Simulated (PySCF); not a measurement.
NMR shielding calculation of CH$_{3}$F$_{3}$O

CH$_{3}$F$_{3}$O, SMILES [C-]#[O+].F.F.F, computed with GIAO PBE0/pcSseg-2 NMR shielding, non-relativistic, gas phase (PySCF 2.14.0).

The geometry comes from this level: PBE0-D3(BJ)/def2-SVPD. Figures and captions count atoms from 1; the log counts them from 0 in places.

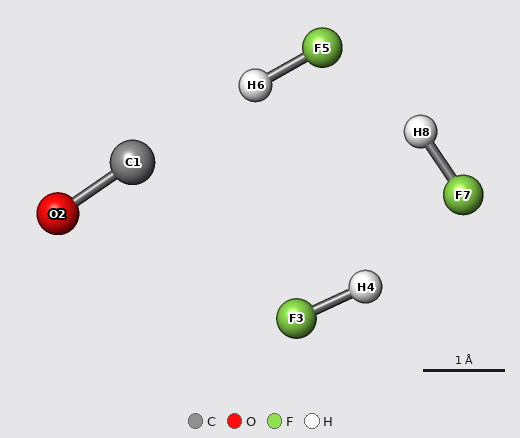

Fig. 1: The structure as given in the input (ball-and-stick view, seen at a tilt; atoms are numbered from 1 in the order of the input).

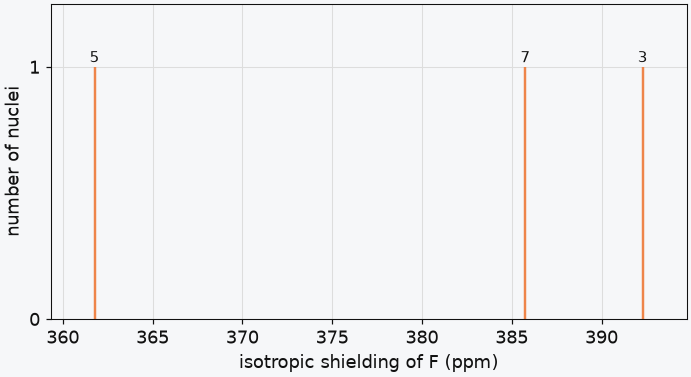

Fig. 2: Isotropic shieldings of the fluorine nuclei in this fixed geometry, labelled by atom number; shielding grows to the right, so chemical shift grows to the left. The least shielded is F5 (361.8 ppm), the most shielded F3 (392.3 ppm).

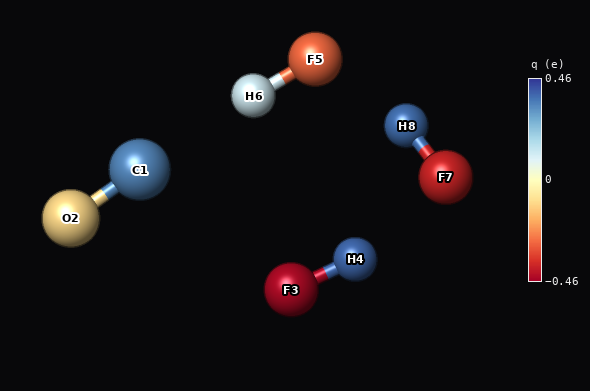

Fig. 3: ESP-fitted charges, as the colour of each atom (ball-and-stick view, seen at a tilt; atoms are numbered from 1 in the order of the input). By element: C +0.33, O −0.10, F −0.44 to −0.28 and H +0.12 to +0.38 e.

The input that produced these results follows, with the program's output.

The input:
```
{"job": {"kind": "nmr", "xc": "PBE0", "basis": "pcSseg-2"}, "charge": 0, "multiplicity": 1, "parts": [{"atoms": "0-1", "charge": 0, "multiplicity": 1}, {"atoms": "2-3", "charge": 0, "multiplicity": 1}, {"atoms": "4-5", "charge": 0, "multiplicity": 1}, {"atoms": "6-7", "charge": 0, "multiplicity": 1}]}
C      0.675662    -0.339480    -0.019240
O     -0.401718    -0.257961     0.287194
F      0.487230    -0.777877    -2.803922
H      1.333445    -0.807629    -3.210376
F      3.266748    -0.541423    -0.923840
H      2.379379    -0.471220    -0.583441
F      2.975743    -0.796597    -3.421331
H      3.242379    -0.703952    -2.517602
```

The first line tells a small driver script what to run in PySCF; the rest is the geometry in Å.

Launch command:
```bash
OMP_NUM_THREADS=1 python <driver script> task.json out
```

What the program printed:
```
coarse grid: 7296 points
cycle   1  E = -414.2946033136  dE =  1.643e-01  |g| = 9.962e-01  |ddm| = 1.603e+00
cycle   2  E = -413.8868567245  dE =  4.077e-01  |g| = 1.848e+00  |ddm| = 9.682e-01
cycle   3  E = -414.4372156499  dE = -5.504e-01  |g| = 3.405e-01  |ddm| = 6.519e-01
cycle   4  E = -414.4563720568  dE = -1.916e-02  |g| = 4.766e-02  |ddm| = 1.250e-01
cycle   5  E = -414.4566931113  dE = -3.211e-04  |g| = 9.717e-03  |ddm| = 1.680e-02
cycle   6  E = -414.4567034121  dE = -1.030e-05  |g| = 4.981e-03  |ddm| = 4.865e-03
cycle   7  E = -414.4567068269  dE = -3.415e-06  |g| = 6.832e-04  |ddm| = 1.691e-03
final grid: 73344 points
cycle   8  E = -414.4446700736  dE = -1.284e-04  |g| = 1.119e-02  |ddm| = 2.409e-02
cycle   9  E = -414.4445990194  dE =  7.105e-05  |g| = 2.293e-02  |ddm| = 1.068e-02
cycle  10  E = -414.4446901136  dE = -9.109e-05  |g| = 1.734e-03  |ddm| = 7.625e-03
cycle  11  E = -414.4446905219  dE = -4.083e-07  |g| = 6.434e-04  |ddm| = 7.380e-04
cycle  12  E = -414.4446905777  dE = -5.580e-08  |g| = 5.485e-05  |ddm| = 2.203e-04
cycle  13  E = -414.4446905780  dE = -3.157e-10  |g| = 3.294e-05  |ddm| = 3.092e-05
cycle  14  E = -414.4446905781  dE = -1.486e-10  |g| = 4.991e-06  |ddm| = 1.198e-05
converged SCF energy = -414.4446905781

GIAO shielding tensors (ppm)
atom      isotropic    diamagn.    paramagn.     s11        s22        s33       span
  0 C       -6.087     263.561    -269.648   -147.687   -144.775    274.201    421.887
  1 O      -73.414     394.157    -467.572   -317.667   -301.730    399.154    716.820
  2 F      392.297     468.727     -76.430    344.552    373.945    458.393    113.841
  3 H       24.392      29.627      -5.235     11.650     14.283     47.243     35.593
  4 F      361.774     469.209    -107.435    307.291    332.976    445.056    137.765
  5 H       23.990      26.367      -2.377     11.310     14.482     46.180     34.870
  6 F      385.764     466.794     -81.030    333.857    376.299    447.135    113.278
  7 H       23.244      28.060      -4.816      9.951     13.211     46.570     36.619

== part 1 alone, relaxed ==
coarse grid: 2176 points
cycle   1  E = -113.1765230483  dE =  1.951e-01  |g| = 5.470e-01  |ddm| = 1.041e+00
cycle   2  E = -112.9242873187  dE =  2.522e-01  |g| = 1.295e+00  |ddm| = 5.954e-01
cycle   3  E = -113.2303236660  dE = -3.060e-01  |g| = 2.548e-02  |ddm| = 4.290e-01
cycle   4  E = -113.2304722026  dE = -1.485e-04  |g| = 8.687e-03  |ddm| = 2.643e-02
cycle   5  E = -113.2304893884  dE = -1.719e-05  |g| = 1.518e-03  |ddm| = 6.888e-03
cycle   6  E = -113.2304897597  dE = -3.712e-07  |g| = 1.891e-04  |ddm| = 6.666e-04
final grid: 22416 points
cycle   7  E = -113.2293829452  dE = -9.505e-07  |g| = 9.608e-03  |ddm| = 1.559e-02
cycle   8  E = -113.2293204444  dE =  6.250e-05  |g| = 2.107e-02  |ddm| = 1.011e-02
cycle   9  E = -113.2293992338  dE = -7.879e-05  |g| = 1.039e-04  |ddm| = 7.016e-03
cycle  10  E = -113.2293992356  dE = -1.788e-09  |g| = 2.546e-05  |ddm| = 7.757e-05
cycle  11  E = -113.2293992357  dE = -1.337e-10  |g| = 9.232e-06  |ddm| = 2.578e-05
converged SCF energy = -113.2293992357

GIAO shielding tensors (ppm)
atom      isotropic    diamagn.    paramagn.     s11        s22        s33       span
  0 C      -19.139     260.629    -279.768   -165.153   -165.153    272.889    438.042
  1 O      -85.855     394.508    -480.363   -333.970   -333.970    410.373    744.343

== part 2 alone, relaxed ==
coarse grid: 1712 points
cycle   1  E = -100.3580715841  dE = -3.814e-02  |g| = 4.992e-01  |ddm| = 6.681e-01
cycle   2  E = -100.3253013101  dE =  3.277e-02  |g| = 7.164e-01  |ddm| = 4.654e-01
cycle   3  E = -100.3976418839  dE = -7.234e-02  |g| = 2.269e-02  |ddm| = 2.548e-01
cycle   4  E = -100.3977112636  dE = -6.938e-05  |g| = 4.241e-03  |ddm| = 9.338e-03
cycle   5  E = -100.3977130780  dE = -1.814e-06  |g| = 2.701e-04  |ddm| = 1.311e-03
final grid: 16976 points
cycle   6  E = -100.3941207518  dE = -2.784e-05  |g| = 3.727e-03  |ddm| = 7.947e-03
cycle   7  E = -100.3941194354  dE =  1.316e-06  |g| = 4.788e-03  |ddm| = 2.644e-03
cycle   8  E = -100.3941224991  dE = -3.064e-06  |g| = 1.825e-04  |ddm| = 1.585e-03
cycle   9  E = -100.3941225031  dE = -3.941e-09  |g| = 1.516e-05  |ddm| = 6.196e-05
cycle  10  E = -100.3941225031  dE = -2.903e-11  |g| = 2.910e-06  |ddm| = 6.334e-06
converged SCF energy = -100.3941225031

GIAO shielding tensors (ppm)
atom      isotropic    diamagn.    paramagn.     s11        s22        s33       span
  0 F      410.886     463.822     -52.935    375.523    375.523    481.614    106.091
  1 H       29.189      29.665      -0.476     21.753     21.753     44.062     22.309
```

Results in brief:

- outcome: converged
- total energy: −414.444691 hartree
- HOMO: −11.28 eV
- LUMO: −1.77 eV
- dipole moment: 2.56 D
- isotropic shielding, C: −6.1 ppm
- isotropic shielding, O: −73.4 ppm
- isotropic shielding, F: 361.8 to 392.3 ppm
- isotropic shielding, H: 23.2 to 24.4 ppm
- hardware: 1 CPU thread, shared host
- wall time: 20 s
- peak memory: 0.78 GiB

Hardware: one thread of Arm Neoverse V1. The machine was shared with other jobs.
